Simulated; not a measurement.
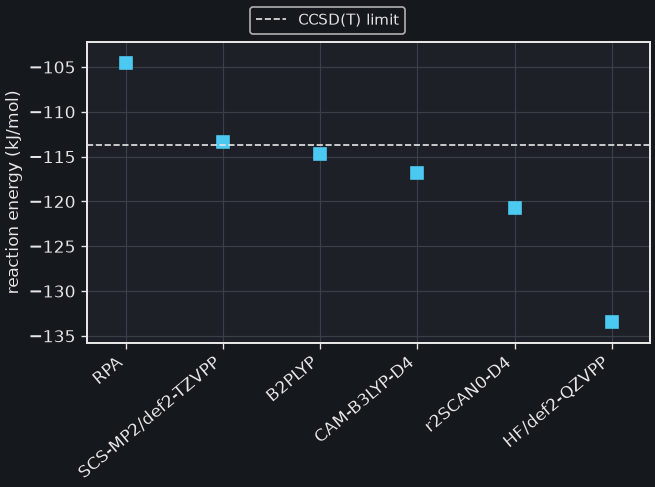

Electronic reaction energy of C₂H₇ClGe ([CH3][GeH]([CH3])[Cl]) + CH₂FI (FCI) → CH₄ClGeI ([CH3][GeH]([Cl])[I]) + C₂H₅F (CCF) (SMILES in brackets) at several levels (functionals in def2-TZVPP unless a basis is named), isolated molecules at PBE0-D4 triple-zeta geometries, minima by their frequencies, no zero-point or thermal terms. The line is frozen-core CCSD(T) at the basis limit (MP2 extrapolated from triple and quadruple zeta, plus CCSD(T) less MP2 in a smaller set). RPA and B2PLYP hold a correlation term that converges slowly with the basis, so part of the distance to the limit is basis error. No dispersion term is added to B2PLYP. The distance of SCS-MP2/def2-TZVPP to the limit includes basis error. Core potentials past Kr.

**What do zero-point energy and temperature add?**

Zero-point change 6.1 kJ/mol; at 298.15 K and 1 bar the CCSD(T) limit plus thermal terms gives an enthalpy of reaction of −107.9 and a free energy of −105.6 kJ/mol (harmonic PBE0-D4 modes, ideal gas).

**What range do the values span, the line included?**

From −133.4 kJ/mol (HF/def2-QZVPP) to −104.5 kJ/mol (RPA).

Note: no scalar relativity up to krypton; outer-core shells are correlated without core-valence functions, which makes the correlated values less sure; spin-orbit coupling is left out, and with I it can shift these values.
